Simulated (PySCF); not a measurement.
## CF₃ (charge +1): geometry relaxation (part 1 of 2)

The run: geometry relaxation of CF₃, charge +1. Method and program: B3LYP/6-31G*, RKS (PySCF 2.14.0).

The atoms were displaced at random from an optimised geometry. The geometry is that of the parent species in another charge or spin state. Figures and captions count atoms from 1; the log counts them from 0 in places.

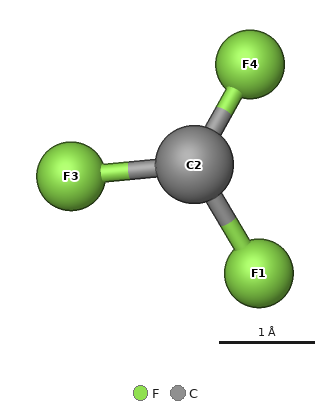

Figure 1. The input geometry (ball-and-stick view, seen at an oblique angle; atoms are numbered from 1 in the order of the input).

Input file (input.py):
```python
from pyscf import gto, dft, symm
from pyscf.hessian import thermo
from pyscf.geomopt.geometric_solver import kernel as optimise

mol = gto.M(
    atom='''
F     -1.256369     0.045622     0.314632
C     -0.015786    -0.023562    -0.297407
F      0.663843    -1.075009     0.214348
F      0.598122     1.103644    -0.224581
''',
    max_memory=1860,
    charge=1,
    verbose=3,
    basis='6-31g*',
)

ks = dft.RKS(mol)
ks.xc = 'b3lyp'
ks.grids.level = 4
ks.conv_tol = 1e-10
ks = ks.newton()
converged, mol_eq = optimise(ks, maxsteps=80)
print('converged:', converged)
print(mol_eq.tostring())

ks.reset(mol_eq)
mol = mol_eq
ks.kernel()
e_final = ks.e_tot
print('E = %.10f Eh' % e_final)
hess = ks.Hessian().kernel()
modes = thermo.harmonic_analysis(mol, hess)
thermo.dump_normal_mode(mol, modes)
symm.geom.TOLERANCE = 1e-3  # for the symmetry number
th = thermo.thermo(ks, modes['freq_au'], 298.15, 101325)
thermo.dump_thermo(mol, th)
```

Launch command:
```bash
OMP_NUM_THREADS=1 python input.py
```

What the program printed:
```
#|     Arguments passed to driver run_optimizer():      |#
customengine              <pyscf.geomopt.geometric_solver.PySCFEngine object>
maxiter                   80
----------------------------------------------------------
Custom engine selected.
Bonds will be generated from interatomic distances less than 1.20 times sum of covalent radii
12 internal coordinates being used (instead of 12 Cartesians)
Internal coordinate system (atoms numbered from 1):
Distance 1-2
Distance 2-3
Distance 2-4
Angle 1-2-3
Angle 1-2-4
Angle 3-2-4
Translation-X 1-4
Translation-Y 1-4
Translation-Z 1-4
Rotation-A 1-4
Rotation-B 1-4
Rotation-C 1-4
<class 'geometric.internal.Distance'> : 3
<class 'geometric.internal.Angle'> : 3
<class 'geometric.internal.TranslationX'> : 1
<class 'geometric.internal.TranslationY'> : 1
<class 'geometric.internal.TranslationZ'> : 1
<class 'geometric.internal.RotationA'> : 1
<class 'geometric.internal.RotationB'> : 1
<class 'geometric.internal.RotationC'> : 1
> ===== Optimization Info: ====
> Job type: Energy minimization
> Maximum number of optimization cycles: 80
> Initial / maximum trust radius (Angstrom): 0.100 / 0.300
> Convergence Criteria:
> Will converge when all 5 criteria are reached:
>  |Delta-E| < 1.00e-06
>  RMS-Grad  < 3.00e-04
>  Max-Grad  < 4.50e-04
>  RMS-Disp  < 1.20e-03
>  Max-Disp  < 1.80e-03
> === End Optimization Info ===

Geometry optimization cycle 1
Cartesian coordinates (Angstrom)
 Atom        New coordinates             dX        dY        dZ
   F  -1.256369   0.045622   0.314632    0.000000  0.000000  0.000000
   C  -0.015786  -0.023562  -0.297407    0.000000  0.000000  0.000000
   F   0.663843  -1.075009   0.214348    0.000000  0.000000 -0.000000
   F   0.598122   1.103644  -0.224581   -0.000000  0.000000  0.000000

WARN: Mole.unit (angstrom) is changed to Bohr

converged SCF energy = -337.141896258092
--------------- SecondOrderRKS_Scanner gradients ---------------
         x                y                z
0 F    -0.0655302069     0.0113433363     0.0787661493
1 C     0.0107568791    -0.0010694644    -0.1980039947
2 F     0.0371297658    -0.0505886740     0.0715417363
3 F     0.0176314815     0.0403267628     0.0476841921
----------------------------------------------
cycle 1: E = -337.141896258  dE = -337.142  norm(grad) = 0.251429
Step    0 : Gradient = 1.257e-01/1.983e-01 (rms/max) Energy = -337.1418962581
Hessian Eigenvalues: 5.00000e-02 5.00000e-02 5.00000e-02 ... 4.81867e-01 5.44872e-01 7.13549e-01

Geometry optimization cycle 2
Cartesian coordinates (Angstrom)
 Atom        New coordinates             dX        dY        dZ
   F  -1.282191   0.035164   0.267241   -0.025822 -0.010458 -0.047391
   C   0.001113   0.002343  -0.137153    0.016899  0.025905  0.160254
   F   0.666696  -1.096118   0.162163    0.002853 -0.021109 -0.052185
   F   0.604222   1.109276  -0.285228    0.006100  0.005632 -0.060647
converged SCF energy = -337.194244618223
--------------- SecondOrderRKS_Scanner gradients ---------------
         x                y                z
0 F    -0.0819372138     0.0047143114     0.0460491105
1 C     0.0252186390     0.0162355998    -0.0990779868
2 F     0.0375034435    -0.0622800524     0.0376516033
3 F     0.0192231683     0.0413309909     0.0153546368
----------------------------------------------
cycle 2: E = -337.194244618  dE = -0.0523484  norm(grad) = 0.169083
Step    1 : Displace = 9.563e-02/1.632e-01 (rms/max) Trust = 1.000e-01 (=) Grad = 8.454e-02/1.035e-01 (rms/max) E (change) = -337.1942446182 (-5.235e-02) Quality = 1.106
Hessian Eigenvalues: 4.99997e-02 5.00000e-02 5.00000e-02 ... 4.26519e-01 5.23010e-01 6.99510e-01

Geometry optimization cycle 3
Cartesian coordinates (Angstrom)
 Atom        New coordinates             dX        dY        dZ
   F  -1.289405   0.026721   0.228466   -0.007214 -0.008444 -0.038775
   C   0.017260   0.024093  -0.012130    0.016147  0.021751  0.125023
   F   0.661015  -1.105023   0.120943   -0.005681 -0.008904 -0.041220
   F   0.600947   1.104879  -0.330221   -0.003274 -0.004397 -0.044993
converged SCF energy = -337.209219561656
--------------- SecondOrderRKS_Scanner gradients ---------------
         x                y                z
0 F    -0.0844495720    -0.0008740696     0.0169417105
1 C     0.0333588450     0.0263560705    -0.0166308815
2 F     0.0328917141    -0.0658696479     0.0097491273
3 F     0.0181998666     0.0403876190    -0.0100475607
----------------------------------------------
cycle 3: E = -337.209219562  dE = -0.0149749  norm(grad) = 0.130701
Step    2 : Displace = 7.392e-02/1.279e-01 (rms/max) Trust = 1.414e-01 (+) Grad = 6.535e-02/8.614e-02 (rms/max) E (change) = -337.2092195617 (-1.497e-02) Quality = 1.000
Hessian Eigenvalues: 4.99977e-02 5.00000e-02 5.00000e-02 ... 4.47914e-01 5.25530e-01 6.46575e-01

Geometry optimization cycle 4
Cartesian coordinates (Angstrom)
 Atom        New coordinates             dX        dY        dZ
   F  -1.291479   0.024231   0.219864   -0.002074 -0.002490 -0.008602
   C   0.019319   0.027734   0.015704    0.002059  0.003640  0.027834
   F   0.659993  -1.108947   0.112229   -0.001022 -0.003925 -0.008715
   F   0.601989   1.107655  -0.340775    0.001042  0.002776 -0.010554
converged SCF energy = -337.208290895324
--------------- SecondOrderRKS_Scanner gradients ---------------
         x                y                z
0 F    -0.0850867131    -0.0021129643     0.0106165509
1 C     0.0306686438     0.0243590119     0.0032937712
2 F     0.0330403166    -0.0685787491     0.0038270291
3 F     0.0213723868     0.0463265736    -0.0177575135
----------------------------------------------
cycle 4: E = -337.208290895  dE = 0.000928666  norm(grad) = 0.132775
Step    3 : Displace = 1.650e-02/2.815e-02 (rms/max) Trust = 2.000e-01 (+) Grad = 6.639e-02/8.577e-02 (rms/max) E (change) = -337.2082908953 (+9.287e-04) Quality = 0.976
Hessian Eigenvalues: 4.99971e-02 4.99998e-02 5.00000e-02 ... 3.83011e-01 5.40295e-01 6.17690e-01
Inverse iteration for Cartesians failed
Internal coordinate system may have changed
-- Added: --
Out-of-Plane 2-1-3-4
-- Deleted: --
Angle 1-2-3
Refreshing coordinate system and resetting rotations
Updating Hessian using 3 steps from history
Skipping optimization step
Hessian Eigenvalues: 2.69501e-02 4.99972e-02 5.00000e-02 ... 4.12559e-01 5.28533e-01 6.93999e-01

Geometry optimization cycle 5
Cartesian coordinates (Angstrom)
 Atom        New coordinates             dX        dY        dZ
   F  -0.984837  -0.236489   0.209234    0.306643 -0.260720 -0.010630
   C   0.069456   0.142189   0.013775    0.050137  0.114455 -0.001929
   F   0.289582  -0.974125   0.138016   -0.370411  0.134823  0.025787
   F   0.615632   1.119023  -0.354497    0.013643  0.011368 -0.013722
converged SCF energy = -336.929546932758
--------------- SecondOrderRKS_Scanner gradients ---------------
         x                y                z
0 F     0.6339938286    -0.2875232630    -0.0536000304
1 C    -0.0323809409    -0.0351031642     0.0235975761
2 F    -0.5635835099     0.3909444873     0.0153248100
3 F    -0.0380416777    -0.0683048064     0.0146640564
----------------------------------------------
cycle 5: E = -336.929546933  dE = 0.278744  norm(grad) = 0.983542
Step    4 : Displace = 2.891e-01/4.026e-01 (rms/max) Trust = 2.828e-01 (+) Grad = 4.918e-01/6.982e-01 (rms/max) E (change) = -336.9295469328 (+2.787e-01) Quality = -6.728
Rejecting step - quality is lower than -1.0
Hessian Eigenvalues: 2.69501e-02 4.99972e-02 5.00000e-02 ... 4.12559e-01 5.28533e-01 6.93999e-01

Geometry optimization cycle 6
Cartesian coordinates (Angstrom)
 Atom        New coordinates             dX        dY        dZ
   F  -1.119632  -0.106905   0.214219   -0.134796  0.129584  0.004985
   C   0.040280   0.084465   0.007155   -0.029175 -0.057724 -0.006620
   F   0.466527  -1.025900   0.126086    0.176945 -0.051776 -0.011930
   F   0.602650   1.098988  -0.340696   -0.012982 -0.020036  0.013801
converged SCF energy = -337.17903729938
--------------- SecondOrderRKS_Scanner gradients ---------------
         x                y                z
0 F     0.1469679347    -0.0759750691    -0.0140415458
1 C     0.0093881466     0.0177912066     0.0071409058
2 F    -0.1391831328     0.0869926597     0.0023740219
3 F    -0.0171722962    -0.0287960924     0.0045089686
----------------------------------------------
cycle 6: E = -337.179037299  dE = -0.24949  norm(grad) = 0.236885
Step    5 : Displace = 1.542e-01/2.162e-01 (rms/max) Trust = 1.414e-01 (x) Grad = 1.184e-01/1.660e-01 (rms/max) E (change) = -337.1790372994 (+2.925e-02) Quality = -0.950
Hessian Eigenvalues: 4.99960e-02 4.99999e-02 5.00000e-02 ... 5.19558e-01 6.57615e-01 1.12676e+00

Geometry optimization cycle 7
Cartesian coordinates (Angstrom)
 Atom        New coordinates             dX        dY        dZ
   F  -1.173682  -0.032696   0.214250   -0.054050  0.074209  0.000031
   C   0.018276   0.047465   0.000960   -0.022004 -0.037000 -0.006195
   F   0.557572  -1.035204   0.118180    0.091045 -0.009304 -0.007906
   F   0.587658   1.071072  -0.326617   -0.014992 -0.027915  0.014080
converged SCF energy = -337.21351236897
--------------- SecondOrderRKS_Scanner gradients ---------------
         x                y                z
0 F     0.0623901710    -0.0285302980    -0.0067571633
1 C     0.0097458798     0.0192887077    -0.0005950472
2 F    -0.0555497552     0.0372575707     0.0002887114
3 F    -0.0165878433    -0.0280028348     0.0070552328
----------------------------------------------
cycle 7: E = -337.213512369  dE = -0.0344751  norm(grad) = 0.103936
Step    6 : Displace = 7.064e-02/9.183e-02 (rms/max) Trust = 7.071e-02 (-) Grad = 5.197e-02/6.894e-02 (rms/max) E (change) = -337.2135123690 (-3.448e-02) Quality = 0.793
Hessian Eigenvalues: 4.99962e-02 4.99999e-02 5.00000e-02 ... 5.20126e-01 6.53391e-01 1.70780e+00

Geometry optimization cycle 8
Cartesian coordinates (Angstrom)
 Atom        New coordinates             dX        dY        dZ
   F  -1.283295  -0.076393   0.221650   -0.109613 -0.043697  0.007400
   C   0.061096   0.098536   0.045721    0.042820  0.051071  0.044762
   F   0.569704  -1.138460   0.117492    0.012133 -0.103256 -0.000687
   F   0.642919   1.166757  -0.375407    0.055262  0.095685 -0.048790
converged SCF energy = -337.182097752458
--------------- SecondOrderRKS_Scanner gradients ---------------
         x                y                z
0 F    -0.0934630187    -0.0471084329     0.0092742376
1 C     0.0624803842     0.0798137613     0.0201908803
2 F    -0.0007717980    -0.0943604099     0.0034484446
3 F     0.0317401105     0.0616504148    -0.0329106762
----------------------------------------------
cycle 8: E = -337.182097752  dE = 0.0314146  norm(grad) = 0.191128
Step    7 : Displace = 1.070e-01/1.214e-01 (rms/max) Trust = 1.000e-01 (+) Grad = 9.556e-02/1.051e-01 (rms/max) E (change) = -337.1820977525 (+3.141e-02) Quality = -2.288
Rejecting step - quality is lower than -1.0
Hessian Eigenvalues: 4.99962e-02 4.99999e-02 5.00000e-02 ... 5.20126e-01 6.53391e-01 1.70780e+00

Geometry optimization cycle 9
Cartesian coordinates (Angstrom)
 Atom        New coordinates             dX        dY        dZ
   F  -1.238836  -0.027034   0.216365    0.044459  0.049358 -0.005285
   C   0.026706   0.054630   0.023264   -0.034389 -0.043906 -0.022458
   F   0.593419  -1.082360   0.113472    0.023715  0.056100 -0.004020
   F   0.608647   1.105307  -0.345852   -0.034272 -0.061450  0.029555
converged SCF energy = -337.215510649025
--------------- SecondOrderRKS_Scanner gradients ---------------
         x                y                z
0 F    -0.0383346092    -0.0249120902     0.0042838725
1 C     0.0316188404     0.0395253986     0.0081817735
2 F    -0.0061460230    -0.0392165379     0.0018204491
3 F     0.0128562225     0.0246087874    -0.0143022919
----------------------------------------------
cycle 9: E = -337.215510649  dE = -0.0334129  norm(grad) = 0.0853927
Step    8 : Displace = 5.103e-02/6.541e-02 (rms/max) Trust = 5.000e-02 (x) Grad = 4.270e-02/5.127e-02 (rms/max) E (change) = -337.2155106490 (-1.998e-03) Quality = 0.178
Hessian Eigenvalues: 4.99969e-02 4.99999e-02 5.00000e-02 ... 5.20284e-01 7.69227e-01 8.85419e-01

Geometry optimization cycle 10
Cartesian coordinates (Angstrom)
 Atom        New coordinates             dX        dY        dZ
   F  -1.239267   0.001827   0.214180   -0.000431  0.028861 -0.002185
   C   0.013988   0.034978   0.018386   -0.012719 -0.019652 -0.004878
   F   0.618996  -1.069683   0.110188    0.025576  0.012677 -0.003284
   F   0.596226   1.083404  -0.335501   -0.012421 -0.021903  0.010351
converged SCF energy = -337.220494032473
--------------- SecondOrderRKS_Scanner gradients ---------------
         x                y                z
0 F    -0.0285503415    -0.0114075070     0.0023374137
1 C     0.0200384014     0.0234562087     0.0062775964
2 F     0.0014770413    -0.0258854037     0.0001736071
3 F     0.0070335217     0.0138301216    -0.0088106851
----------------------------------------------
cycle 10: E = -337.220494032  dE = -0.00498338  norm(grad) = 0.0541525
Step    9 : Displace = 2.728e-02/2.895e-02 (rms/max) Trust = 2.500e-02 (-) Grad = 2.708e-02/3.148e-02 (rms/max) E (change) = -337.2204940325 (-4.983e-03) Quality = 0.905
Hessian Eigenvalues: 4.99969e-02 4.99999e-02 5.00000e-02 ... 5.75766e-01 6.59785e-01 1.03863e+00

Geometry optimization cycle 11
Cartesian coordinates (Angstrom)
 Atom        New coordinates             dX        dY        dZ
   F  -1.225447   0.026021   0.212625    0.013820  0.024194 -0.001554
   C  -0.000575   0.015050   0.008097   -0.014562 -0.019928 -0.010290
   F   0.633796  -1.048076   0.109503    0.014800  0.021606 -0.000685
   F   0.581984   1.058398  -0.321756   -0.014241 -0.025006  0.013745
converged SCF energy = -337.222912478391
--------------- SecondOrderRKS_Scanner gradients ---------------
         x                y                z
0 F     0.0027018879    -0.0004019160    -0.0016955203
1 C     0.0020520753     0.0032611780     0.0028525207
2 F    -0.0018138811     0.0016254327    -0.0013293904
3 F    -0.0029245006    -0.0044808391     0.0001618335
```

The PySCF run behind this (4 atoms in its input) took 2.4 min of wall time on one thread of AMD EPYC 7R43 (Zen 3). The host was shared, so the time is rough.
